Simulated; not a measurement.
Frequency calculation of C₃H₃F₃

The run: frequency calculation of C₃H₃F₃. Method and program: HF/LANL2DZ, RHF.

The geometry was optimised with HF/LANL2DZ. Figures and captions count atoms from 1; the log counts them from 0 in places.

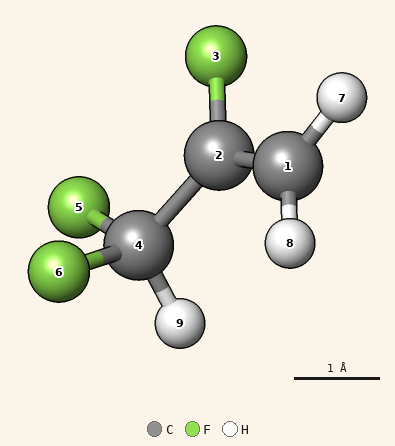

Figure 1. The structure as given in the input (ball-and-stick view, seen at a tilt; atoms are numbered from 1 in the order of the input).

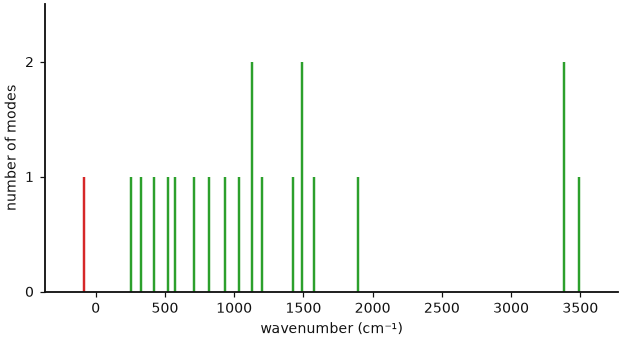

Figure 2. Harmonic vibrational wavenumbers from the force constants; neighbouring modes closer than 16 cm⁻¹ are counted in one stick, and imaginary ones are drawn at negative wavenumbers. 21 modes from 83i to 3488 cm⁻¹, 1 imaginary beyond 8i (83i cm⁻¹): not a clean minimum; so soft a mode can be a shallow saddle, an incomplete relaxation or noise of the force constants.

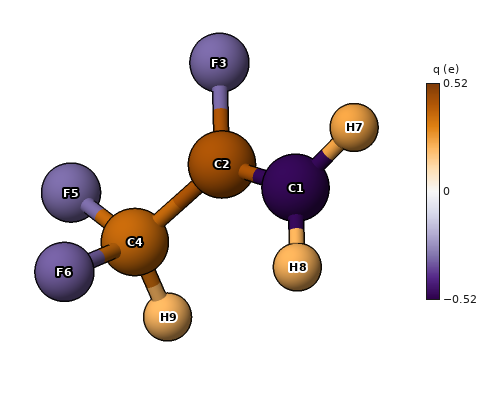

Figure 3. Mulliken charges, as the colour of each atom (ball-and-stick view, seen at a tilt; atoms are numbered from 1 in the order of the input). By element: C −0.49 to +0.43, F −0.34 to −0.32 and H +0.21 to +0.25 e.

The input and output of the run follow.

## The input
```yaml
crystal:
  periodic: [false, false, false]
  atoms:
    - {symbol: C, position_ang: [0.556004, -1.123592, 0.674361]}
    - {symbol: C, position_ang: [0.431145, -0.172099, -0.227897]}
    - {symbol: F, position_ang: [1.385158, 0.007754, -1.198520]}
    - {symbol: C, position_ang: [-0.718477, 0.801292, -0.321342]}
    - {symbol: F, position_ang: [-0.550889, 1.669482, -1.381328]}
    - {symbol: F, position_ang: [-0.777913, 1.578905, 0.838784]}
    - {symbol: H, position_ang: [1.412095, -1.767305, 0.676888]}
    - {symbol: H, position_ang: [-0.186703, -1.261888, 1.433801]}
    - {symbol: H, position_ang: [-1.676320, 0.325153, -0.425847]}
basis:
  gaussian: {orbitals: LANL2DZ.json}
hamiltonian: {xc: hf}
phonons: {amplitude: 0.005, temperatures: {t_min: 298.15, t_max: 298.15, t_step: 1}}
```

Launch command:
```bash
dft run in.yaml --threads 1 --pin off --max-ram 2610MiB --events-out events.jsonl --progress --plain --runs-dir runs
```

## What the program printed
```
Functional definition: HF
  name "HF"
  exchange = exact_x
  correlation = 0
767 factors; integrals over basis functions are off by at most 2.9e-4 eV
mean field evaluation 1: about -11250.1212 eV, gradient 3.8e1 eV
mean field evaluation 2: about -11250.4482 eV, gradient 3.8e1 eV
mean field evaluation 4: about -11254.2480 eV, gradient 3.4e0 eV
mean field evaluation 8: about -11254.3065 eV, gradient 9.6e-2 eV
mean field -11254.30656468 eV, -413.5881378091 hartree, gradient 2.2e-5 eV, S^2 0.000000; 0 other end points of the search recorded, 0 dependent functions left out
the calculation of the forces begins
reference -11254.30656468 eV, -413.5881378091 hartree; 24, 24 occupied and 36, 36 virtual orbitals, 767 factors
these checks for a lower state are left out or cut short: stability, starts, cluster_reference, orbital_swaps, neighbouring_geometries, increment
767 factors; integrals over basis functions are off by at most 2.9e-4 eV
mean field evaluation 16: about -11254.3058 eV, gradient 1.9e-3 eV
mean field -11254.30581351 eV, -413.5881102042 hartree, gradient 2.2e-6 eV, S^2 0.000000; 0 other end points of the search recorded, 0 dependent functions left out
[... from here on the field's lines of each further geometry are left out, up to the last ...]
the calculation of the forces begins
reference -11254.30647093 eV, -413.5881343638 hartree; 24, 24 occupied and 36, 36 virtual orbitals, 767 factors
these checks for a lower state are left out or cut short: stability, starts, cluster_reference, orbital_swaps, neighbouring_geometries, increment
767 factors; integrals over basis functions are off by at most 2.9e-4 eV
mean field -11254.30646583 eV, -413.5881341763 hartree, gradient 2.2e-6 eV, S^2 0.000000; 0 other end points of the search recorded, 0 dependent functions left out
the calculation of the forces begins
reference -11254.30646583 eV, -413.5881341763 hartree; 24, 24 occupied and 36, 36 virtual orbitals, 767 factors
WARN: phonons: modes at or below zero, which the zero-point energy, F, S and C_V leave out: 1, the lowest at -83.01 cm⁻¹. A minimum has none, and a first-order saddle one
Total energy: -11254.30656468 eV, -413.5881378091 hartree
Atom 0 at     0.556004    -1.123592     0.674361 Å, force     0.001396    -0.000493    -0.000407 eV/Å
Atom 1 at     0.431145    -0.172099    -0.227897 Å, force     0.000687    -0.001265    -0.000315 eV/Å
Atom 2 at     1.385158     0.007754    -1.198520 Å, force    -0.001535    -0.000706     0.001776 eV/Å
Atom 3 at    -0.718477     0.801292    -0.321342 Å, force     0.005359     0.002576    -0.000404 eV/Å
Atom 4 at    -0.550889     1.669482    -1.381328 Å, force    -0.003384    -0.000935     0.002042 eV/Å
Atom 5 at    -0.777913     1.578905     0.838784 Å, force    -0.002641    -0.002208    -0.003222 eV/Å
Atom 6 at     1.412095    -1.767305     0.676888 Å, force    -0.000430    -0.000381     0.000570 eV/Å
Atom 7 at    -0.186703    -1.261888     1.433801 Å, force     0.000549     0.000344    -0.000529 eV/Å
Atom 8 at    -1.676320     0.325153    -0.425847 Å, force    -0.000002     0.003066     0.000488 eV/Å
Dipole moment:    -0.326696    -0.734368     0.335183 e Å
Vibrations: -83.01 252.78 325.37 420.71 519.37 569.14 710.16 819.69 930.54 1035.73 1125.85 1137.16 1200.39 1425.43 1482.49 1498.14 1575.07 1892.79 3375.88 3389.16 3488.36 cm⁻¹, zero-point energy 1.684586 eV
```

## Summary

```csv
quantity,value
outcome,converged
total energy,−413.588138 hartree
basis functions,60
largest force,0.006 eV/Å
zero-point energy,0.061907 hartree
dipole moment,4.18 D
"wavenumbers, lowest and highest",83i and 3488 cm⁻¹
hardware,"1 thread of Intel Xeon (Granite Rapids), 96 GiB of memory available, shared host"
wall time,41 s
peak memory,0.12 GiB
```
